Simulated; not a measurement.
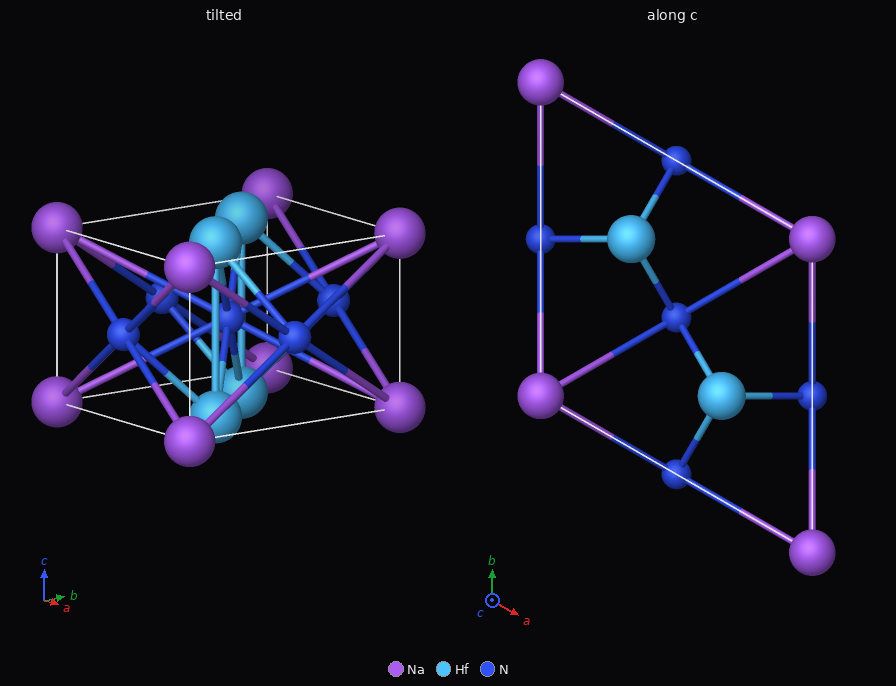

Structure drawing (ball-and-stick), viewed slightly off an axis and along the c axis. Atoms at the boundary of the conventional unit cell (the box) are drawn once for each face, edge or corner they touch. Cell: a = 5.73 Å, b = 5.73 Å, c = 2.91 Å, α = 90.00°, β = 90.00°, γ = 120.00°.

It goes back to a structure type filled with these elements by a generator (whether the compound takes this form wasn't checked). Earlier steps of the study may have refined or changed the cell and positions. It went into a calculation with the program.

Describe the crystal.

Its composition is NaHf₂N₃. It belongs to space group P6/mmm (No. 191) and has a primitive hexagonal lattice. The prototype is CeCo₃B₂ type. Counting shared atoms by their share gives 1 Na, 2 Hf, 3 N, or 6 atoms. Hf is linked to six N and two Hf (about 2.2 Å to N, 2.9 Å to Hf). Around each N lie four Na and four Hf in a distorted cubic arrangement (about 3.2 Å to Na, 2.2 Å to Hf). Not all metal-metal contacts are counted. The bonds build a three-dimensional framework.

Method used: unnamed code, DFT LDA, scalar-relativistic, plane waves, PAW. It ran with E_cut = 420 eV, Brillouin-zone sampling on a 12×12×12 mesh, Gaussian smearing of 0.1 eV, no spin polarisation.

What is the electronic character?

A metal: bands cross the Fermi level.

Give the Bader charge of each element.

Na +0.81 e; Hf +2.16 e; N -1.71 e.

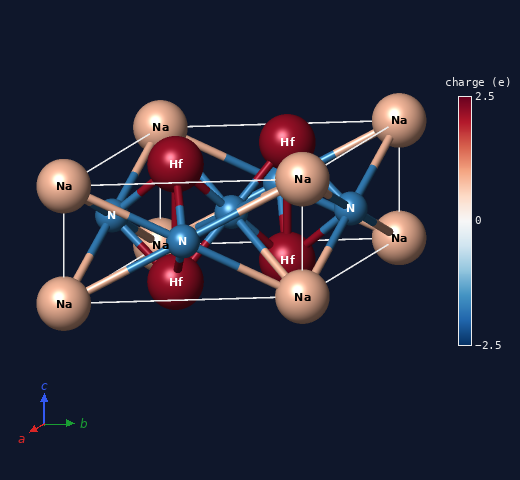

The atoms coloured by those charges. The run's cell of 6 atoms is drawn.

Is this an equilibrium geometry for the method given?

No. All forces vanish to within 0.01 eV/Å. The pressure is -9.4 GPa, so the cell would contract.

The LDA single point behind this (6 atoms in its input) took 28 s (wall time) on 4 threads of Arm Neoverse V2, with a peak memory of 0.87 GiB. Command: `dft run input.yaml --threads 4 --pin off --max-ram 8192MiB --backend cpu --events-out ev --progress --plain --runs-dir out`. The host was shared, and the program was a development build.
